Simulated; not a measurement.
# S on W(110): change of the work function

Aim: the work function of W(110) at several coverages of S (hollow site), and the dipole that each adsorbate carries.

Calculated with an electronic-structure code; plane-wave DFT, PBE, built-in PAW.

### 1. The starting structure

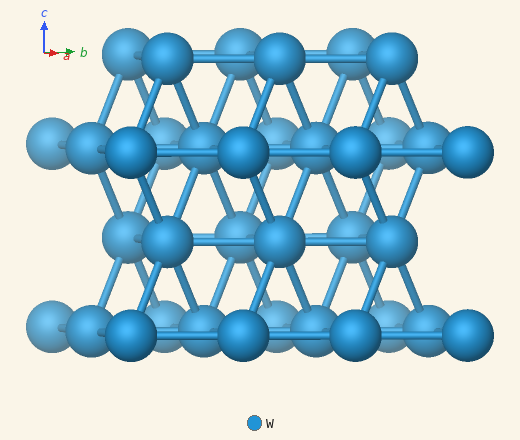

The starting structure, seen from the side, with the c axis up (tungsten blue). 2×3×1 cells are drawn. Some periodic images of atoms are drawn too.

The cell holds 4 atoms: 4 W. Its edges and angles: a = 2.737 Å, b = 2.737 Å, c = 24.703 Å, α = 90.0°, β = 90.0°, γ = 70.5°. Vacuum lies along c.

Coordinates:

```cif
data_structure
_symmetry_space_group_name_H-M 'P 1'
_symmetry_Int_Tables_number 1
_cell_length_a 2.7366
_cell_length_b 2.7366
_cell_length_c 24.7034
_cell_angle_alpha 90.000
_cell_angle_beta 90.000
_cell_angle_gamma 70.529
_cell_volume 174.43
loop_
_atom_site_label
_atom_site_type_symbol
_atom_site_fract_x
_atom_site_fract_y
_atom_site_fract_z
_atom_site_occupancy
W1 W 0.00000 0.00000 0.36432 1
W2 W 0.50000 0.50000 0.45477 1
W3 W 0.00000 0.00000 0.54523 1
W4 W 0.50000 0.50000 0.63568 1
```

### 2. The clean slab

The bare slab comes first, as the zero from which every change is counted. The two lowest layers are held at bulk places and the upper ones relax. The dipole correction removes the false field that a one-sided slab makes across the periodic vacuum, so each face gets a flat vacuum level of its own.

input.yaml

```yaml
crystal:
  lattice:
    - [2.2344574285, -1.58, 0.0]
    - [2.2344574285, 1.58, 0.0]
    - [0.0, 0.0, 24.7033722856]
  atoms:
    - { symbol: W, position: [0.0, 0.0, 0.3643227287] }
    - { symbol: W, position: [0.5, 0.5, 0.4547742429] }
    - { symbol: W, position: [0.0, 0.0, 0.5452257571] }
    - { symbol: W, position: [0.5, 0.5, 0.6356772713] }
kpoints:
  mp_grid: { grid: [12, 12, 1] }
hamiltonian:
  xc: pbe
scf:
  occupations: { method: fermi_dirac, width: 0.1 }
  convergence: { dr2_threshold: 1.0e-08 }
efield:
  axis: 3
  dipole_correction: true
  ramp_position: 0.97
  ramp_width: 0.06
relax:
  f_tol: 0.02
  max_steps: 60
  constraints: [{ sites: [0, 1] }]
output:
  write_potential: true
  write_density: true
  volumetric_format: npy
```

The run is started by

```
> dft run input.yaml --threads 4 --pin off --max-ram 6144MiB --backend cpu --events-out ev --progress --plain --runs-dir out
```

Numbers of over 12 decimals in the logs are rounded to 6 here.

Output:

```text
Engine: dft, x86_64-unknown-linux-gnu
Pseudopotentials: kind: paw
Pseudopotential: W, paw, valence charge 14, recommended cutoff 420 eV (normal), W.paw
Functional definition: PBE
  parameter kappa = 0.804
  parameter beta = 0.066725
  exchange = pbe_x(kappa = kappa, mu = beta*pi^2/3)
  correlation = pbe_c(beta = beta)
Crystal: 4 atoms, lattice volume = 174.428 Å³
Basis set: ecut = 420 eV, 3461 PW (Γ), exchange–correlation on 40×40×360 points (8 copies of the dense FFT grid, shifted against one another)
Bands: 34, of which v1, the nominal top of the filled ones, is band 28 counted from 1 (27 counted from 0)
Symmetry: 4 space group operations
k-points: 43 of 144
Non-local potential: W, projectors of the file, l = 0: 3, l = 1: 2, l = 2: 2, l = 3: 1
PAW form: soft (Blöchl's): semilocal exchange-correlation on the pseudo side does not see the compensation charge
PAW one-centre angular grid: W, 590 points (default); XC on 64 Gauss nodes
Initial density: superposition of atomic densities (neutral atoms: chi_scale 0, normalization atom), corrected by the library's trained network
Initial wavefunctions: pseudopotential atomic-orbital guess
Functional: x = pbe(κ = 0.804, μ = 0.219515), c = pbe(β = 0.066725)
SCF iter   1: F=—  HF=-41536.547941 eV  |F-HF|=—  |Δ(HF+E_count)|=         —  Δρ=9.69e-3  dr2=1.99e0  ethr=1.77e-3  p=0.000 e·Å  D=2.38e-13 V/Å  ΔV_dip=-0.00 eV  dr2_dipole=2.75e-7  V_vac-E_F(+/−)=5.06/5.06 eV  ⟨swp⟩=7.9  Hψ=15776  notcnv=0  defer=16
efield: sawtooth ramp at fractional position 0.9700 (set: `efield.ramp_position`, or a place that a band, a saddle search or an elastic batch's reference lends), width 0.0600; the density the first Hamiltonian is built on has a dipole p = 0.000 e·Å; the dipole correction subtracts the counter field D = 2.38e-13 V/Å, which shifts the + side's vacuum level by -0.00 eV against the − side's; the planar-averaged density in the ramp window peaks in size at 1.1e-5 e/Å³
automatic band count: the SCF goes on with 40 bands, as 34 were too few: the levels above may hold too much charge
preconditioner: auto → LDOS  [metal: Δε(μ)=0.044 eV  Ē_g=6.098 eV  σ=0.100 eV  W_gap=0.11  n_scr=16 (ndim 8)  ℏωp=13.8 eV  f_vac=0.562  D(μ)=3.18/eV (n_scr^D=14)  β→1.0]
SCF iter   2: F=—  HF=-41536.463458 eV  |F-HF|=—  |Δ(HF+E_count)|=   8.45e-2  Δρ=3.80e-3  dr2=1.53e-1  ethr=1.77e-3  p=-0.000 e·Å  D=-1.41e-5 V/Å  ΔV_dip=0.00 eV  dr2_dipole=9.43e-8  V_vac-E_F(+/−)=4.91/4.91 eV  ⟨swp⟩=2.0  Hψ=2409  notcnv=0  defer=46
SCF iter   3: F=—  HF=-41536.454053 eV  |F-HF|=—  |Δ(HF+E_count)|=   9.40e-3  Δρ=7.33e-4  dr2=4.77e-3  ethr=2.73e-4  p=-0.000 e·Å  D=-5.83e-6 V/Å  ΔV_dip=0.00 eV  dr2_dipole=2.38e-8  V_vac-E_F(+/−)=4.90/4.90 eV  ⟨swp⟩=1.9  Hψ=2195  notcnv=0  defer=48
SCF iter   4: F=—  HF=-41536.453645 eV  |F-HF|=—  |Δ(HF+E_count)|=   4.08e-4  Δρ=2.26e-4  dr2=2.83e-4  ethr=8.51e-6  p=-0.000 e·Å  D=-2.80e-6 V/Å  ΔV_dip=0.00 eV  dr2_dipole=3.78e-9  V_vac-E_F(+/−)=4.90/4.90 eV  ⟨swp⟩=2.2  Hψ=2210  notcnv=0  defer=48
SCF iter   5: F=—  HF=-41536.453617 eV  |F-HF|=—  |Δ(HF+E_count)|=   2.83e-5  Δρ=8.21e-5  dr2=9.88e-6  ethr=5.05e-7  p=-0.000 e·Å  D=-1.58e-6 V/Å  ΔV_dip=0.00 eV  dr2_dipole=4.14e-10  V_vac-E_F(+/−)=4.90/4.90 eV  ⟨swp⟩=2.8  Hψ=2489  notcnv=0  defer=48
SCF iter   6: F=—  HF=-41536.453677 eV  |F-HF|=—  |Δ(HF+E_count)|=   6.00e-5  Δρ=1.85e-5  dr2=1.78e-6  ethr=1.76e-8  p=-0.000 e·Å  D=-3.86e-7 V/Å  ΔV_dip=0.00 eV  dr2_dipole=1.14e-13  V_vac-E_F(+/−)=4.90/4.90 eV  ⟨swp⟩=3.0  Hψ=2816  notcnv=0  defer=46
SCF iter   7: F=—  HF=-41536.453677 eV  |F-HF|=—  |Δ(HF+E_count)|=   1.78e-7  Δρ=5.89e-6  dr2=9.95e-8  ethr=3.18e-9  p=-0.000 e·Å  D=-1.01e-7 V/Å  ΔV_dip=0.00 eV  dr2_dipole=5.37e-13  V_vac-E_F(+/−)=4.90/4.90 eV  ⟨swp⟩=2.1  Hψ=2209  notcnv=0  defer=46
SCF iter   8: F=—  HF=-41536.453677 eV  |F-HF|=—  |Δ(HF+E_count)|=   1.72e-7  Δρ=2.08e-6  dr2=1.13e-8  ethr=1.79e-11  p=-0.000 e·Å  D=-5.36e-8 V/Å  ΔV_dip=0.00 eV  dr2_dipole=2.43e-13  V_vac-E_F(+/−)=4.90/4.90 eV  ⟨swp⟩=12.3  Hψ=12531  notcnv=0
SCF iter   9: F=-41536.453677 eV  HF=-41536.453677 eV  |F-HF|=2.94e-9  |Δ(HF+E_count)|=   2.50e-9  Δρ=6.34e-7  dr2=1.01e-9  ethr=1.79e-11  p=-0.000 e·Å  D=-1.42e-8 V/Å  ΔV_dip=0.00 eV  dr2_dipole=1.95e-17  V_vac-E_F(+/−)=4.90/4.90 eV  ⟨swp⟩=10.8  Hψ=10717  notcnv=0
SCF 1 converged in 9 iterations: F = -41536.453677 eV  dr2 = 1.01e-9
  greatest PAW one-centre occupation: 1.000 electrons in one spin orbital (limit 2), on the W atom at site 0 (counted from 0), in its partial waves of l = 0
relax step   1: F+E_penalty+E_count = -41536.45367728 eV  Δ(F+E_penalty+E_count) = +0.000e0 eV  max|allowed force component| = 6.535e-1 eV/Å  Δτ_max = 0.0000 Å  (9 SCF iters, accepted)
Bands: 40, of which v1, the nominal top of the filled ones, is band 28 counted from 1 (27 counted from 0)
Initial density: handed on by an earlier stage of this run
Initial wavefunctions: those handed on with the density
iter 1 solved again at ethr=9.58e-4 eV; its pass at ethr=3.10e-3 eV (dr2=5.36e-1 eV) is discarded
SCF iter   1: F=—  HF=-41536.451068 eV  |F-HF|=—  |Δ(HF+E_count)|=         —  Δρ=7.55e-3  dr2=5.51e-1  ethr=9.58e-4  p=-0.000 e·Å  D=-4.96e-7 V/Å  ΔV_dip=0.00 eV  dr2_dipole=8.25e-2  V_vac-E_F(+/−)=4.92/4.92 eV  ⟨swp⟩=1.6  Hψ=6453  notcnv=0  defer=49
efield: sawtooth ramp at fractional position 0.9700 (set: `efield.ramp_position`, or a place that a band, a saddle search or an elastic batch's reference lends), width 0.0600; the density the first Hamiltonian is built on has a dipole p = -0.000 e·Å; the dipole correction subtracts the counter field D = -4.96e-7 V/Å, which shifts the + side's vacuum level by +0.00 eV against the − side's; the planar-averaged density in the ramp window peaks in size at 4.2e-6 e/Å³
preconditioner: auto → LDOS  [metal: Δε(μ)=0.008 eV  Ē_g=6.108 eV  σ=0.100 eV  W_gap=0.02  n_scr=16 (ndim 8)  ℏωp=13.8 eV  f_vac=0.561  D(μ)=3.03/eV (n_scr^D=12)  β→1.0]
SCF iter   2: F=—  HF=-41536.439070 eV  |F-HF|=—  |Δ(HF+E_count)|=   1.20e-2  Δρ=5.12e-3  dr2=1.98e-1  ethr=9.58e-4  p=0.007 e·Å  D=7.37e-3 V/Å  ΔV_dip=-0.18 eV  dr2_dipole=2.51e-3  V_vac-E_F(+/−)=4.72/4.90 eV  ⟨swp⟩=2.7  Hψ=2768  notcnv=0  defer=49
SCF iter   3: F=—  HF=-41536.411548 eV  |F-HF|=—  |Δ(HF+E_count)|=   2.75e-2  Δρ=1.14e-3  dr2=8.40e-3  ethr=3.53e-4  p=0.005 e·Å  D=5.11e-3 V/Å  ΔV_dip=-0.13 eV  dr2_dipole=6.86e-5  V_vac-E_F(+/−)=4.79/4.91 eV  ⟨swp⟩=2.4  Hψ=2949  notcnv=0  defer=49
[...]
SCF iter   4: F=—  HF=-41536.466244 eV  |F-HF|=—  |Δ(HF+E_count)|=   1.02e-3  Δρ=1.79e-4  dr2=1.18e-4  ethr=9.14e-6  p=0.004 e·Å  D=3.68e-3 V/Å  ΔV_dip=-0.09 eV  dr2_dipole=5.75e-7  V_vac-E_F(+/−)=4.81/4.90 eV  ⟨swp⟩=2.5  Hψ=2483  notcnv=0  defer=49
SCF iter   5: F=—  HF=-41536.466261 eV  |F-HF|=—  |Δ(HF+E_count)|=   1.70e-5  Δρ=5.43e-5  dr2=8.97e-6  ethr=2.11e-7  p=0.003 e·Å  D=3.19e-3 V/Å  ΔV_dip=-0.08 eV  dr2_dipole=8.64e-7  V_vac-E_F(+/−)=4.82/4.90 eV  ⟨swp⟩=2.2  Hψ=2723  notcnv=0  defer=49
SCF iter   6: F=—  HF=-41536.466316 eV  |F-HF|=—  |Δ(HF+E_count)|=   5.47e-5  Δρ=1.68e-5  dr2=2.41e-6  ethr=1.60e-8  p=0.003 e·Å  D=2.93e-3 V/Å  ΔV_dip=-0.07 eV  dr2_dipole=2.52e-8  V_vac-E_F(+/−)=4.83/4.90 eV  ⟨swp⟩=2.8  Hψ=3011  notcnv=0  defer=49
SCF iter   7: F=—  HF=-41536.466316 eV  |F-HF|=—  |Δ(HF+E_count)|=   9.84e-8  Δρ=6.68e-6  dr2=1.22e-7  ethr=4.30e-9  p=0.003 e·Å  D=2.81e-3 V/Å  ΔV_dip=-0.07 eV  dr2_dipole=1.59e-9  V_vac-E_F(+/−)=4.83/4.90 eV  ⟨swp⟩=2.0  Hψ=2145  notcnv=0  defer=49
SCF iter   8: F=—  HF=-41536.466316 eV  |F-HF|=—  |Δ(HF+E_count)|=   1.35e-7  Δρ=2.67e-6  dr2=2.96e-8  ethr=2.18e-10  p=0.003 e·Å  D=2.77e-3 V/Å  ΔV_dip=-0.07 eV  dr2_dipole=7.82e-10  V_vac-E_F(+/−)=4.83/4.90 eV  ⟨swp⟩=3.0  Hψ=3077  notcnv=0  defer=49
SCF iter   9: F=-41536.466316 eV  HF=-41536.466316 eV  |F-HF|=3.67e-9  |Δ(HF+E_count)|=   1.99e-8  Δρ=7.34e-7  dr2=1.32e-9  ethr=1.79e-11  p=0.003 e·Å  D=2.76e-3 V/Å  ΔV_dip=-0.07 eV  dr2_dipole=5.70e-13  V_vac-E_F(+/−)=4.83/4.90 eV  ⟨swp⟩=11.2  Hψ=11238  notcnv=0
SCF 3 converged in 9 iterations: F = -41536.466316 eV  dr2 = 1.32e-9
relax step   3: F+E_penalty+E_count = -41536.46631625 eV  Δ(F+E_penalty+E_count) = -1.264e-2 eV  max|allowed force component| = 9.000e-2 eV/Å  Δτ_max = 0.0345 Å  (9 SCF iters, accepted)
SCF iter   1: F=—  HF=-41536.467006 eV  |F-HF|=—  |Δ(HF+E_count)|=         —  Δρ=7.95e-4  dr2=4.51e-3  ethr=1.73e-4  p=0.003 e·Å  D=2.76e-3 V/Å  ΔV_dip=-0.07 eV  dr2_dipole=5.29e-4  V_vac-E_F(+/−)=4.83/4.90 eV  ⟨swp⟩=2.1  Hψ=2956  notcnv=0  defer=49
efield: sawtooth ramp at fractional position 0.9700 (set: `efield.ramp_position`, or a place that a band, a saddle search or an elastic batch's reference lends), width 0.0600; the density the first Hamiltonian is built on has a dipole p = 0.003 e·Å; the dipole correction subtracts the counter field D = 2.76e-3 V/Å, which shifts the + side's vacuum level by -0.07 eV against the − side's; the planar-averaged density in the ramp window peaks in size at 2.5e-6 e/Å³
preconditioner: auto → LDOS  [metal: Δε(μ)=0.042 eV  Ē_g=6.069 eV  σ=0.100 eV  W_gap=0.10  n_scr=16 (ndim 8)  ℏωp=13.8 eV  f_vac=0.561  D(μ)=3.08/eV (n_scr^D=14)  β→1.0]
SCF iter   2: F=—  HF=-41536.466781 eV  |F-HF|=—  |Δ(HF+E_count)|=   2.25e-4  Δρ=3.58e-4  dr2=1.22e-3  ethr=8.05e-6  p=0.002 e·Å  D=2.05e-3 V/Å  ΔV_dip=-0.05 eV  dr2_dipole=4.65e-5  V_vac-E_F(+/−)=4.85/4.90 eV  ⟨swp⟩=2.0  Hψ=2582  notcnv=0  defer=49
SCF iter   3: F=—  HF=-41536.466695 eV  |F-HF|=—  |Δ(HF+E_count)|=   8.52e-5  Δρ=1.37e-4  dr2=1.44e-4  ethr=2.17e-6  p=0.002 e·Å  D=2.31e-3 V/Å  ΔV_dip=-0.06 eV  dr2_dipole=1.26e-5  V_vac-E_F(+/−)=4.84/4.90 eV  ⟨swp⟩=2.0  Hψ=2277  notcnv=0  defer=49
SCF iter   4: F=—  HF=-41536.466675 eV  |F-HF|=—  |Δ(HF+E_count)|=   2.02e-5  Δρ=3.26e-5  dr2=6.82e-6  ethr=2.57e-7  p=0.002 e·Å  D=2.20e-3 V/Å  ΔV_dip=-0.05 eV  dr2_dipole=8.20e-7  V_vac-E_F(+/−)=4.84/4.90 eV  ⟨swp⟩=3.4  Hψ=3095  notcnv=0  defer=49
SCF iter   5: F=—  HF=-41536.466723 eV  |F-HF|=—  |Δ(HF+E_count)|=   4.76e-5  Δρ=1.10e-5  dr2=2.53e-7  ethr=1.22e-8  p=0.002 e·Å  D=2.19e-3 V/Å  ΔV_dip=-0.05 eV  dr2_dipole=5.37e-9  V_vac-E_F(+/−)=4.84/4.90 eV  ⟨swp⟩=2.5  Hψ=2375  notcnv=0  defer=49
SCF iter   6: F=—  HF=-41536.466723 eV  |F-HF|=—  |Δ(HF+E_count)|=   2.64e-7  Δρ=4.54e-6  dr2=3.52e-8  ethr=4.52e-10  p=0.002 e·Å  D=2.20e-3 V/Å  ΔV_dip=-0.05 eV  dr2_dipole=1.71e-10  V_vac-E_F(+/−)=4.84/4.90 eV  ⟨swp⟩=2.8  Hψ=3007  notcnv=0  defer=49
SCF iter   7: F=-41536.466723 eV  HF=-41536.466723 eV  |F-HF|=5.68e-9  |Δ(HF+E_count)|=   7.87e-8  Δρ=1.73e-6  dr2=9.39e-9  ethr=1.79e-11  p=0.002 e·Å  D=2.20e-3 V/Å  ΔV_dip=-0.05 eV  dr2_dipole=1.08e-12  V_vac-E_F(+/−)=4.84/4.90 eV  ⟨swp⟩=11.5  Hψ=11405  notcnv=0
SCF 4 converged in 7 iterations: F = -41536.466723 eV  dr2 = 9.39e-9
relax step   4: F+E_penalty+E_count = -41536.46672319 eV  Δ(F+E_penalty+E_count) = -4.069e-4 eV  max|allowed force component| = 1.129e-2 eV/Å  Δτ_max = 0.0139 Å  (7 SCF iters, accepted)
NSCF: frozen V_eff on 43 k-points
the band table was solved once a step of the walk had ended and its energy, with any forces and stress, was formed, with the checks that follow a solve (9077 applications of the Hamiltonian). They found nothing against the state; the energy, forces and stress were not computed again (output.eigenvalues in the input reference)
WARN: The output density's exchange-correlation potential varies sharply where the density is thin. Do not read a vacuum level from v_tot or v_xc, or from such a field of the output density. On a cell that repeats whose density bears no net charge and no dipole along the vacuum's axis use v_es (v_loc + v_h of the components); under efield.dipole_correction with no amplitude use v_es + v_field, which holds any externa [...]
SCF converged after 7 iterations
Free energy (F): -41536.466723 eV
Harris-Foulkes:  -41536.466723 eV  (|F-HF|=5.68e-9)
Internal energy: -41536.366955 eV  (E = F + TS)
E sigma→0 (E₀):  -41536.416839 eV
Entropy (-TS):   -0.099768 eV (-24.942 meV/atom)
Fermi energy:    5.203880 eV
Dipole field:    D = 0.002197 V/Å  (p = 0.002118 e·Å, saw-weighted, corrected)
Work function:   Φ+ = 4.8447 eV   Φ− = 4.8989 eV
Levels:          The Fermi level and band energies are counted from a zero that moves with the ramp; work functions are not
--- Per-component energies (eV) ---
  E_band       = -1291.057246
  E_kinetic    = 1792.505387
  E_local      = -71121.558173  (includes V_loc(G=0)·N_el)
  E_nonlocal   = 4.576205
  E_hartree    = 34741.224917
  E_xc         = -1063.352008
  E_vxc        = -949.335306  (∫ρ·V_xc dr)
  E_paw        = -34249.938995  (= ΣΔE_a)
  E_vpaw       = -499.704009  (= ΣTr[D̂ρ^β])
  E_aug_tail   = -0.000235  (compensation charges beyond the density's cutoff)
  E_efield     = 0.000002  (sawtooth field / dipole correction)
  E_vefield    = -0.001025  (∫n·V_field dr)
  E_ewald      = 28360.175944
  E_smearing   = -0.099768  (= −TS)
  E_closure    = 0.000000  (closes the sum)
  Σ components = -41536.466723   (vs F -41536.466723, Δ=0.00e0)
--- Forces (eV/Å), atoms counted from 1 ---
  atom   1  W      0.00000000     0.00000000     0.36117693
  atom   2  W      0.00000000    -0.00000000    -0.34159744
  atom   3  W      0.00000000    -0.00000000    -0.00830038
  atom   4  W      0.00000000    -0.00000000    -0.01129443
  max |Σ_I F_I| component: 1.53e-5 eV/Å
--- Band table (eV; the first three rows and the last of 43) ---
  k-point 0: bands = [... 24 lower, 3.7540, 3.7892, 3.9762, 4.5401, 4.8127, 5.7605, 6.0199, 6.9297, ... 8 higher]
  k-point 1: bands = [... 24 lower, 3.5720, 3.7614, 4.1231, 4.4811, 4.8136, 5.3411, 6.2452, 6.7515, ... 8 higher]
  k-point 2: bands = [... 24 lower, 3.3977, 3.5331, 3.9616, 4.3822, 4.9156, 5.2947, 6.6226, 6.6532, ... 8 higher]
  k-point 42: bands = [... 24 lower, 3.7933, 5.7375, 5.8442, 6.2645, 6.3571, 6.8712, 7.2505, 8.8378, ... 8 higher]
--- Relaxed structure (4 steps of the walk, 3 accepted, 0 SCFs on fresh bases) ---
  F+E_penalty+E_count = -41536.46672319 eV   max|allowed force component| = 1.129e-2 eV/Å
  atoms:
    - { symbol: W, position: [0.0, 0.0, 0.3643227287] }
    - { symbol: W, position: [0.5, 0.5, 0.4547742429] }
    - { symbol: W, position: [-6.653929971959807e-19, 6.653929971959807e-19, 0.546759] }
    - { symbol: W, position: [0.5, 0.5, 0.635499] }
```

Run time: 7.4 s. Hardware: 4 threads of AMD EPYC 9R45, shared host; peak memory 0.67 GiB; 29 s of CPU time.

The steps of the relaxation:

```csv
step,energy less that of the first step (eV),largest force component (eV/Å)
1,0.0000,0.6535
2,0.0440,1.3654
3,-0.0126,0.0900
4,-0.0130,0.0113
```

Relaxation step 2 was tried and not accepted.

Forces are held to the 4 operations that the run works with; a distortion that breaks them can't arise in this run.

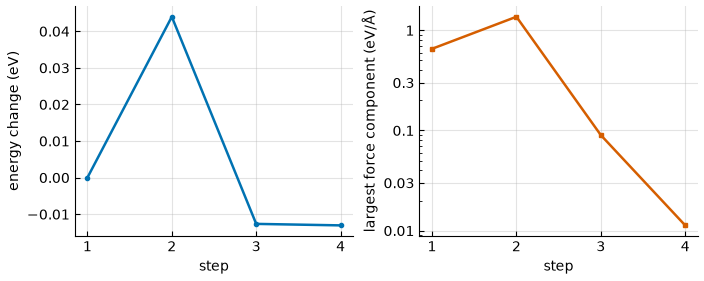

Energy and largest force along the relaxation.

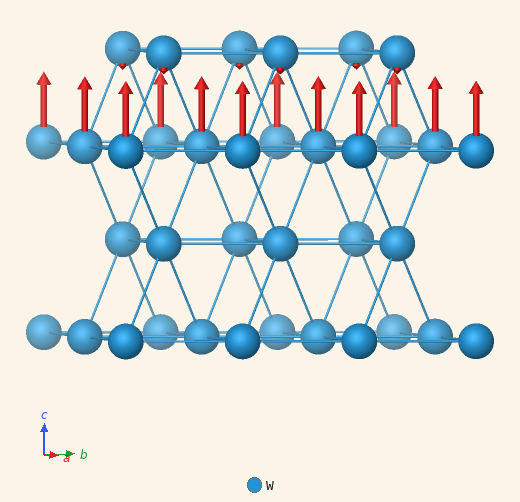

Displacements in the relaxation, exaggerated; the longest in the cell stands for 0.04 Å. 2×3×1 cells are drawn. Some periodic images of atoms are drawn too.

The atoms that moved most (Å):

```csv
atom,dx,dy,dz,length
W3,0.000,0.000,0.038,0.038
```

Final coordinates:

```xyz
4
Lattice="2.2345 -1.5800 0.0000 2.2345 1.5800 0.0000 0.0000 0.0000 24.7034" Properties=species:S:1:pos:R:3
W     0.0000    0.0000    9.0000
W     2.2345    0.0000   11.2345
W     0.0000    0.0000   13.5068
W     2.2345    0.0000   15.6990
```

This step gave:

```yaml
energy_at_zero_smearing: -41536.4168 eV
work_function_upper_face: 4.845 eV
work_function_lower_face: 4.899 eV
dipole_along_the_normal: 0.002118 e·Å
step_between_the_vacuum_levels: -0.05428 eV
```

Running mean over 2.234 Å of the planar mean; the ramp of the sawtooth is left out. Table of electron's electrostatic potential energy less the Fermi level by z:

```csv
z (Å),electron's electrostatic potential energy less the Fermi level (eV)
4,4.90
6,4.75
8,-5.75
10,-12.6
12,-12.5
14,-13.0
16,-11.5
18,4.06
20,4.84
```

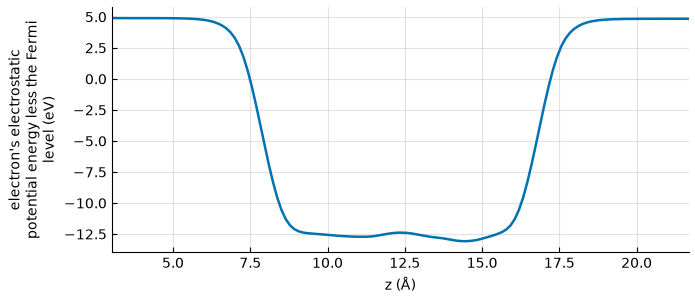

Electron's electrostatic potential energy less the Fermi level against z.

The relaxation took 4 steps and lowered the energy by 0.013 eV; the largest force on the free atoms ends at 0.011 eV/Å.

The work function of the upper face is 4.84 eV.

[end of part 1 of 3]

[Logs are printed without paths, hosts, clocks, repeated set-up lines and the standing remarks that a program may print on its own settings, such as how far it seeks lower states.]

[Hosts, paths, dates, database ids (printed as entryN), source tags and the programs' standing remarks are cut or masked in the printed files.]

[Maps of the electrostatic potential energy from the program leave out the sawtooth potential of an applied field or a dipole correction, so their vacuum need not be flat; planar profiles and work functions include it.]
